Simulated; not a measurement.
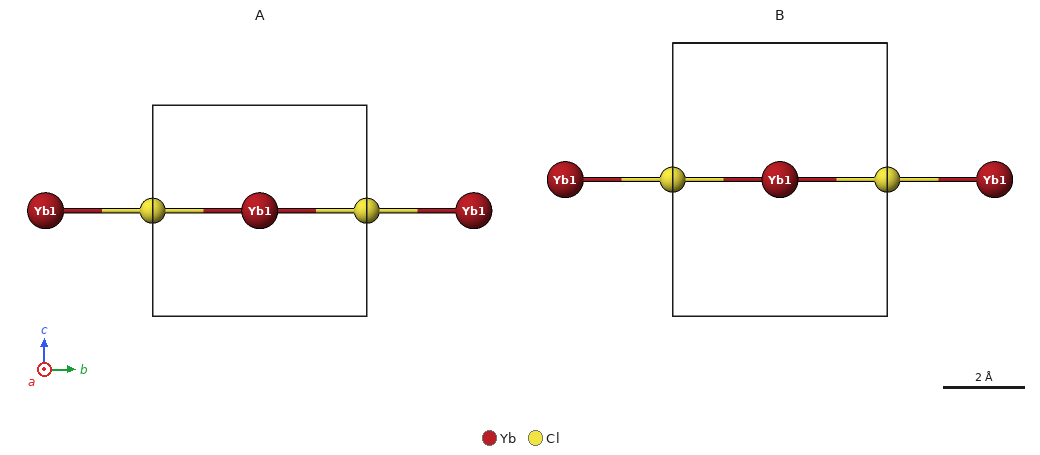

Two geometries of solid YbCl2 (a generated structure, set up in P4/mmm), drawn at one scale. One is the start of a relaxation, the other its converged end. A ball-and-stick model of the cell of the calculation, seen along the a axis.

These are results of DFT PBE, scalar-relativistic, plane waves, PAW, not measurements. Set-up: plane-wave cutoff 420 eV; k-point mesh 10 × 10 × 10; occupations gaussian; smearing width 0.1 eV; no spin polarisation; cell and atoms relaxed; force threshold 0.01 eV/Å; at most 80 steps.

Q: Which one is relaxed?

A: Structure B is the relaxed one. The atoms keep their places relative to the cell (all moves are under 0.005 Å). Cell: a = b 5.311 → 5.325 Å (+0.3 %), c 5.235 → 6.778 Å (+29.5 %). Volume +30.1 %. Among the contacts that change: Cl–Yb 2.655 → 2.662 Å. The space group stays P4/mmm (No. 123). The energy falls by 10.4 meV per atom in 9 accepted moves (11 points after the start). All forces vanish by symmetry, so only the cell relaxes. Pressure: 0.08 GPa at the start and 0.01 GPa at the end. At 2 points the geometry stayed and the basis and grid were re-selected for the new cell (energy shift of 2.0 meV per atom at most each time).

Limits of the set-up: layers or molecules are held without a dispersion correction, so their spacing is unreliable; 4f states are treated without a Hubbard U.

Cost: the PBE cell relaxation behind this (3 atoms in its input) took 8.7 min (wall time) on one thread of Arm Neoverse V1, with a peak memory of 0.7 GiB. Launch command: `dft run input.yaml --threads 1 --pin off --max-ram 2560MiB --backend cpu --events-out ev --progress --plain --runs-dir out`. The host was shared, and the program was a development build.
